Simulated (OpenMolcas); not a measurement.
Excited-state calculation of SF4 (part 1 of 3)

The run: excited-state calculation of SF4. Method and program: RASPT2/ANO-RCC-VDZP, DKH2 (OpenMolcas 26.06).

The run did not end well. The geometry comes from this level: PBE0-D4/def2-TZVP.

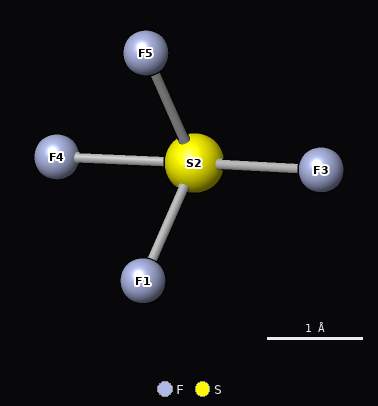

Figure 1. The input geometry (ball-and-stick view, seen at a tilt; atoms are numbered from 1 in the order of the input).

The input
```
&gateway
 basisset
 F.ANO-RCC-VDZP....
 F1 -0.561200 -0.228000 1.172800 angstrom
 F3 1.536700 -0.462000 0.491400 angstrom
 F4 -1.440100 -0.077300 -0.858200 angstrom
 F5 0.400600 1.124600 -0.563100 angstrom
 End of Basis
 basisset
 S.ANO-RCC-VDZP....
 S2 0.064000 -0.357400 -0.243000 angstrom
 End of Basis
 ricd

&seward
 relativistic=R02E00

&rasscf
 fileorb=$CurrDir/step2.RasOrb
 spin=1
 nactel=8 2 2
 inactive=22
 ras1=3
 ras2=2
 ras3=6
 ciroot=4 4 1
 orblisting=Nothing
 orbappear=Compact

&caspt2
 multistate=all
 nomultistate
```

Run as:
```bash
export MOLCAS_MEM=1860
pymolcas step11.inp > step11.log
```

The program's output
```
--- Start Module: gateway ---

                                              &GATEWAY

                       available to each process: 1.9 GB of memory, 1 thread

++    Symmetry information:
      ---------------------

                    Character Table for C1

                             E
                    a        1  x, y, xy, Rz, z, xz, Ry, yz, Rx, I
--

++    Basis set information:
      ----------------------

      Basis set label: F.ANO-RCC...3S2P1D.

      Electronic valence basis set:
      ------------------
      Associated Effective Charge   9.000000 au
      Associated Actual Charge      9.000000 au
      Nuclear Model: Point charge

      Shell  nPrim  nBasis  Cartesian Spherical Contaminant
         s      14       3        X
         p       9       2        X
         d       4       1                 X

      Basis set label: S.ANO-RCC...4S3P1D.

      Electronic valence basis set:
      ------------------
      Associated Effective Charge  16.000000 au
      Associated Actual Charge     16.000000 au
      Nuclear Model: Point charge

      Shell  nPrim  nBasis  Cartesian Spherical Contaminant
         s      17       4        X
         p      12       3        X
         d       5       1                 X
--

++    Molecular structure info:
      -------------------------

                    ************************************************
                    **** Cartesian Coordinates / bohr, angstrom ****
                    ************************************************

     Center  Label                x              y              z                     x              y              z
        1      F1              -1.060514      -0.430858       2.216271             -0.561200      -0.228000       1.172800
        2      F3               2.903942      -0.873053       0.928611              1.536700      -0.462000       0.491400
        3      F4              -2.721395      -0.146076      -1.621763             -1.440100      -0.077300      -0.858200
        4      F5               0.757024       2.125186      -1.064105              0.400600       1.124600      -0.563100
        5      S2               0.120942      -0.675388      -0.459203              0.064000      -0.357400      -0.243000

                    ***************************************
                    *    InterNuclear Distances / bohr    *
                    ***************************************

               1 F1            2 F3            3 F4            4 F5            5 S2
    1 F1       0.000000
    2 F3       4.191720        0.000000
    3 F4       4.191674        6.219109        0.000000
    4 F5       4.538466        4.191612        4.191540        0.000000
    5 S2       2.934927        3.116118        3.116183        2.934914        0.000000

                    *******************************************
                    *    InterNuclear Distances / angstrom    *
                    *******************************************

               1 F1            2 F3            3 F4            4 F5            5 S2
    1 F1       0.000000
    2 F3       2.218163        0.000000
    3 F4       2.218138        3.291011        0.000000
    4 F5       2.401653        2.218106        2.218068        0.000000
    5 S2       1.553097        1.648978        1.649013        1.553090        0.000000

                    **************************************
                    *    Valence Bond Angles / degree    *
                    **************************************
                          Atom centers                 Phi
                      1 F1       5 S2       4 F5       101.28
--

            Nuclear Potential Energy            298.71903887 au

--- Stop Module: gateway /rc=_RC_ALL_IS_WELL_ ---

--- Start Module: seward ---

                                              &SEWARD

                       available to each process: 1.9 GB of memory, 1 thread

               SEWARD will generate:
                  Multipole Moment integrals up to order  2
                  Kinetic Energy integrals
                  Nuclear Attraction integrals (point charge)
                  One-Electron Hamiltonian integrals
                  Velocity integrals
                  Relativistic Douglas-Kroll-Hess integrals:
                    - Parametrization         : EXP
                    - DKH order of Hamiltonian: 2
                    - DKH order of Properties : 0
                         - multipole moment operators
                         - electric potential operators
                         - contact operators
                  Orbital angular momentum around (  0.0145  -0.0812  -0.0552 )
                  Velocity quadrupole around (  0.0145  -0.0812  -0.0552 )
                  Atomic mean-field integrals
                  RI decomposed two-electron repulsion integrals stored Cholesky style
                   - acCD auxiliary basis
                   - CD Threshold:   1.00E-04

                   Integrals are discarded if absolute value <: 1.00E-14
                   Integral cutoff threshold is set to       <: 1.00E-16

            Nuclear Potential Energy            298.71903887 au

      Basis set specifications :
      Symmetry species         a
      Basis functions           74

--- Stop Module: seward /rc=_RC_ALL_IS_WELL_ ---
--- Module seward spent 1 second ---

--- Start Module: rasscf ---

                                              &RASSCF

                       available to each process: 1.9 GB of memory, 1 thread

      Header of the ONEINT file:
      --------------------------

      OrdInt status: non-squared

      Cartesian coordinates in angstrom:
      -----------------------------------------------------
      No.  Label        X            Y            Z
      -----------------------------------------------------
       1   F1        -0.56120000  -0.22800000   1.17280000
       2   F3         1.53670000  -0.46200000   0.49140000
       3   F4        -1.44010000  -0.07730000  -0.85820000
       4   F5         0.40060000   1.12460000  -0.56310000
       5   S2         0.06400000  -0.35740000  -0.24300000
      -----------------------------------------------------
      Nuclear repulsion energy =  298.71903887

++    Wave function specifications:
      -----------------------------

      Number of closed shell electrons          44
      Number of electrons in active shells       8
      Max number of holes in RAS1 space          2
      Max nr of electrons in RAS3 space          2
      Number of inactive orbitals               22
      Number of active orbitals                 11
      Number of secondary orbitals              41
      Spin quantum number                      0.0
      State symmetry                             1
--

++    Orbital specifications:
      -----------------------

      Symmetry species                           1
                                                 a
      Frozen orbitals                            0
      Inactive orbitals                         22
      Active orbitals                           11
      RAS1 orbitals                              3
      RAS2 orbitals                              2
      RAS3 orbitals                              6
      Secondary orbitals                        41
      Deleted orbitals                           0
      Number of basis functions                 74
--

++    CI expansion specifications:
      ----------------------------

      Number of CSFs                          1155
      Number of spin combinations             1677
      Number of determinants                  3307
      Number of root(s) required                 4
      Root chosen for geometry opt.              4
      CI roots used                              1     2     3     4
      weights                                0.250 0.250 0.250 0.250
      highest root included in the CI            4
      max. size of the explicit Hamiltonian    200
--

++    Optimization specifications:
      ----------------------------

      RASSCF algorithm: LK RI/DF
      Maximum number of macro iterations       200
      Maximum number of SX iterations          100
      Threshold for RASSCF energy            1.000E-08
      Threshold for max MO rotation          1.000E-01
      Threshold for max BLB element          1.000E-04
      Level shift parameter                  5.000E-01
      Make Quasi-Newton update
--

      The MO-coefficients are taken from the file:
      step2.RasOrb
      Title: RASSCF average (pseudo-natural) orbitals

      Total molecular charge    0.00

      ************************************************************************************************************************
      *                                            Wave function control section                                             *
      ************************************************************************************************************************

                                         RASSCF iterations: Energy and convergence statistics
                                         ----------------------------------------------------

          iter iter root      energy       change     param      element    value   shift minimum  type update hh:mm:ss
 Nr of preliminary CI iterations:   4
 ###############################################################################
 ###    WARNING: Large orbital rotation.                                     ###
 ###############################################################################
      Molecular orbital  30 of symmetry 1 MO space 2  weight is    0.173584
 ###############################################################################
 ###    WARNING: Large orbital rotation.                                     ###
 ###############################################################################
      Molecular orbital  34 of symmetry 1 MO space 3  weight is    0.474747
 ###############################################################################
 ###    WARNING: Large orbital rotation.                                     ###
 ###############################################################################
      Molecular orbital  47 of symmetry 1 MO space 3  weight is    0.422378
        1   1   18    0  -796.54436363    0.00E+00   6.70E-01*  26  47 1 -6.82E-03*  0.44   0.00    SX    NO    0:00:00
        2   5   10    0  -796.57201847   -2.77E-02* -1.33E-01*  23  34 1  7.70E-03*  0.44   0.00    SX    NO    0:00:00
        3   3   10    0  -796.57515074   -3.13E-03* -1.41E-01*  26  28 1  3.91E-03*  0.44   0.00    SX    NO    0:00:00
        4   4   10    0  -796.57707819   -1.93E-03* -1.26E-01*  26  28 1  3.86E-03*  0.44   0.00    SX    NO    0:00:00
        5   4   10    0  -796.57844978   -1.37E-03* -1.66E-01*  26  31 1  3.74E-03*  0.44   2.50    QN   YES    0:00:00
        6   4    9    0  -796.57973101   -1.28E-03* -8.27E-02   26  31 1  3.38E-03*  0.44   1.74    LS   YES    0:00:00
        7   4    9    0  -796.58002846   -2.97E-04* -5.56E-02   26  28 1  3.24E-03*  0.43   1.67    QN   YES    0:00:00
        8   5    9    0  -796.58021814   -1.90E-04* -1.10E-01*  26  28 1  3.07E-03*  0.43   2.30    QN   YES    0:00:00
        9   5    9    0  -796.58046085   -2.43E-04* -1.93E-01*  26  28 1  2.80E-03*  0.43   2.50    QN   YES    0:00:00
       10   6   10    0  -796.58078724   -3.26E-04* -2.98E-01*  26  28 1  2.39E-03*  0.43   2.50    QN   YES    0:00:00
       11   6   11    0  -796.58122982   -4.43E-04* -3.27E-01*  24  37 1  2.63E-03*  0.43   2.50    QN   YES    0:00:00
       12   6   13    0  -796.58161950   -3.90E-04* -1.82E-01*  24  37 1  3.51E-03*  0.43   1.45    QN   YES    0:00:00
       13   5   13    0  -796.58195867   -3.39E-04*  1.77E-01*  24  37 1  3.44E-03*  0.43   2.48    QN   YES    0:00:00
       14   6   13    0  -796.58257004   -6.11E-04* -8.82E-02   24  37 1  2.34E-03*  0.43   1.82    QN   YES    0:00:00
       15   5   13    0  -796.58298942   -4.19E-04* -5.18E-02   27  35 1 -1.42E-03*  0.42   1.74    LS   YES    0:00:00
       16   5   13    0  -796.58308283   -9.34E-05* -2.15E-02   25  35 1  1.71E-03*  0.42   1.31    QN   YES    0:00:00
       17   5   13    0  -796.58321174   -1.29E-04* -2.71E-02   27  28 1 -1.35E-03*  0.42   2.42    LS   YES    0:00:00
       18   5   12    0  -796.58329227   -8.05E-05* -2.30E-02   27  28 1 -1.42E-03*  0.42   1.38    QN   YES    0:00:00
       19   5   12    0  -796.58338019   -8.79E-05*  5.08E-02   27  28 1 -1.48E-03*  0.42   2.50    QN   YES    0:00:00
       20   6   13    0  -796.58355536   -1.75E-04*  8.85E-02   27  28 1 -1.66E-03*  0.42   2.50    QN   YES    0:00:00
       21   6   14    0  -796.58380408   -2.49E-04*  1.62E-01*  27  28 1 -1.90E-03*  0.42   2.50    QN   YES    0:00:00
       22   7   15    0  -796.58421719   -4.13E-04* -1.85E-01*  23  40 1 -2.36E-03*  0.42   2.02    QN   YES    0:00:00
       23   7   15    0  -796.58461889   -4.02E-04*  9.89E-02   23  40 1 -3.55E-03*  0.43   1.33    QN   YES    0:00:00
       24   6   15    0  -796.58507270   -4.54E-04*  9.16E-02   23  40 1 -3.50E-03*  0.43   2.10    QN   YES    0:00:00
       25   6   14    0  -796.58579743   -7.25E-04*  6.72E-02   26  33 1  2.80E-03*  0.43   1.56    QN   YES    0:00:00
       26   6   13    0  -796.58613213   -3.35E-04*  4.91E-02   26  33 1  2.95E-03*  0.42   1.91    LS   YES    0:00:00
       27   6   13    0  -796.58620138   -6.93E-05* -2.00E-02   26  33 1  3.05E-03*  0.42   0.98    QN   YES    0:00:00
       28   6   13    0  -796.58631348   -1.12E-04* -6.59E-02   26  33 1  2.98E-03*  0.42   2.50    QN   YES    0:00:00
       29   7   13    0  -796.58657957   -2.66E-04* -4.06E-02   13  53 1 -3.97E-03*  0.43   1.20    QN   YES    0:00:00
       30   6   13    0  -796.58669635   -1.17E-04* -4.90E-02   26  33 1  2.65E-03*  0.42   2.50    LS   YES    0:00:00
       31   7   13    0  -796.58670593   -9.58E-06* -1.04E-02   26  33 1  2.45E-03*  0.42   0.49    QN   YES    0:00:00
       32   6   13    0  -796.58683767   -1.32E-04* -4.97E-02   26  33 1  2.41E-03*  0.42   2.50    QN   YES    0:00:00
       33   6   12    0  -796.58714504   -3.07E-04* -6.34E-02   13  53 1 -6.05E-03*  0.42   1.09    QN   YES    0:00:00
       34   6   12    0  -796.58727169   -1.27E-04* -7.55E-02   13  53 1 -2.99E-03*  0.42   2.50    LS   YES    0:00:00
       35   7   13    0  -796.58718177    8.99E-05* -3.86E-02   26  35 1  3.16E-03*  0.41   0.19    LS   YES    0:00:00
       36   7   13    0  -796.58726223   -8.05E-05* -3.33E-01*  16  44 1  4.74E-03*  0.42   1.62    QN   YES    0:00:00
       37   8   14    0  -796.58512566    2.14E-03* -1.38E-01*  21  43 1  8.06E-03*  0.42   0.07    LS   YES    0:00:00
       38   6   13    0  -796.58656670   -1.44E-03* -7.74E-02   13  53 1 -1.38E-02*  0.43   1.71    LS   YES    0:00:00
       39   6   12    0  -796.58704393   -4.77E-04* -7.56E-02   13  53 1 -7.65E-03*  0.42   2.50    QN   YES    0:00:00
       40   7   12    0  -796.58733919   -2.95E-04* -8.41E-02   13  53 1 -3.61E-03*  0.42   2.50    LS   YES    0:00:00
       41   7   12    0  -796.58723209    1.07E-04* -3.92E-02   24  28 1 -2.30E-03*  0.41   0.25    LS   YES    0:00:00
       42   7   12    0  -796.58734387   -1.12E-04* -2.75E-01*  22  44 1 -5.42E-03*  0.42   1.52    QN   YES    0:00:00
       43   8   14    0  -796.58562009    1.72E-03* -1.17E-01*  21  43 1  7.44E-03*  0.42   0.08    LS   YES    0:00:00
       44   6   13    0  -796.58682859   -1.21E-03* -6.79E-02   13  53 1 -1.13E-02*  0.43   1.72    LS   YES    0:00:00
       45   6   12    0  -796.58721939   -3.91E-04* -6.69E-02   13  53 1 -5.40E-03*  0.42   2.50    QN   YES    0:00:00
       46   7   12    0  -796.58739430   -1.75E-04* -7.69E-02   16  44 1 -1.86E-03*  0.42   2.50    LS   YES    0:00:00
       47   7   12    0  -796.58726216    1.32E-04* -3.91E-02   24  31 1  2.34E-03*  0.41   0.18    LS   YES    0:00:00
       48   7   12    0  -796.58737697   -1.15E-04* -1.89E-01*  16  44 1  5.76E-03*  0.41   1.63    QN   YES    0:00:00
       49   8   12    0  -796.58663221    7.45E-04* -8.65E-02   21  43 1  6.53E-03*  0.43   0.12    LS   YES    0:00:00
       50   6   12    0  -796.58722528   -5.93E-04* -4.92E-02   13  53 1 -6.18E-03*  0.42   1.67    LS   YES    0:00:00
       51   6   12    0  -796.58737926   -1.54E-04* -3.12E-02   13  53 1 -1.95E-03*  0.42   2.50    QN   YES    0:00:00
       52   6   12    0  -796.58742586   -4.66E-05* -4.09E-02   24  28 1 -1.57E-03*  0.42   2.50    LS   YES    0:00:00
       53   7   12    0  -796.58736286    6.30E-05* -2.33E-02   13  53 1  2.63E-03*  0.41   0.12    LS   YES    0:00:00
       54   7   12    0  -796.58741658   -5.37E-05* -7.80E-02   16  44 1  4.89E-03*  0.41   1.69    QN   YES    0:00:00
       55   8   12    0  -796.58729504    1.22E-04* -3.87E-02   21  43 1  4.89E-03*  0.42   0.19    LS   YES    0:00:00
       56   7   11    0  -796.58741465   -1.20E-04* -2.05E-02   26  33 1  1.38E-03*  0.42   1.57    LS   YES    0:00:00
       57   6   12    0  -796.58743136   -1.67E-05*  9.61E-03   24  28 1 -1.54E-03*  0.42   2.50    QN   YES    0:00:00
       58   6   11    0  -796.58745493   -2.36E-05*  1.35E-02   22  44 1 -2.41E-03*  0.42   2.50    LS   YES    0:00:00
```

The OpenMolcas run behind this (5 atoms in its input) lasted 1.7 min of wall time on one thread of Arm Neoverse V2. The host was shared, so the time is rough.
